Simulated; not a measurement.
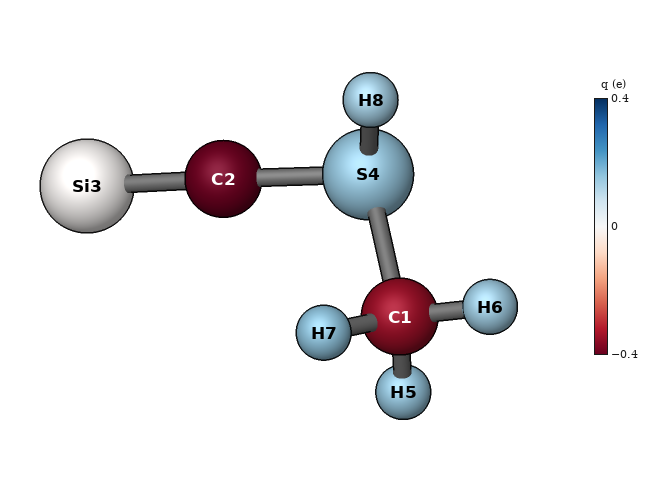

Atoms are coloured by their Mulliken charges. The computed structure is the end point of a PBE0-D4/def2-TZVP optimisation. No frequency run is at hand to confirm it as a minimum. Level of theory: RKS PBE0-D4/def2-TZVP.

List the Mulliken charges.

```json
{"atom": "C1", "value (e)": "−0.35"}
{"atom": "C2", "value (e)": "−0.39"}
{"atom": "Si3", "value (e)": "−0.01"}
{"atom": "S4", "value (e)": "0.15"}
{"atom": "H5", "value (e)": "0.15"}
{"atom": "H6", "value (e)": "0.14"}
{"atom": "H7", "value (e)": "0.16"}
{"atom": "H8", "value (e)": "0.14"}
```

Mulliken values depend strongly on the basis set and can even reverse the polarity of a bond.

Timing: the PBE0-D4/def2-TZVP run behind this (8 atoms in its input) took 20 s on 2 threads of Arm Neoverse V2. The host was shared, so the time is rough. The program was a development build.
